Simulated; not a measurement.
# Which band structure is which?

Sb₂Se₃ and Bi₂Se₃ in single layers of one structure, both computed with PBE. They differ in one element alone, Sb and Bi, which stand in one column of the periodic table. Each panel has its zero at its own valence-band top.

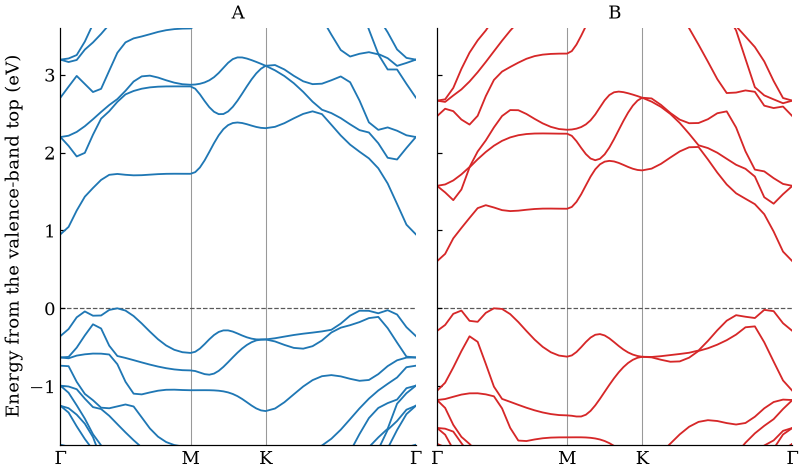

**Which panel shows which compound? The gap rises down the column in these runs.**

A is Bi₂Se₃ and B is Sb₂Se₃.

```
compound  a (Å)  gap on the path (eV)      kind                                     valence top  conduction bottom
  Sb₂Se₃   4.01                  0.60  indirect  between Γ and M (about 44 % of the way from Γ)                  Γ
  Bi₂Se₃   4.12                  0.95  indirect  between Γ and M (about 44 % of the way from Γ)                  Γ
```

Both gaps are indirect on this path. Spin–orbit coupling is left out, which matters most for the heaviest of them.

Wall times of the underlying runs (SCF, bands and DOS, PBE-D3(BJ), 5 atoms, k-mesh 12×12×1, cutoff 420 eV), on shared hosts:

| formula | hardware | wall time |
| --- | --- | --- |
| Sb2Se3 | 2 threads of Arm Neoverse V1 | 43 s |
| Bi2Se3 | 2 threads of Arm Neoverse V2 | 32 s |
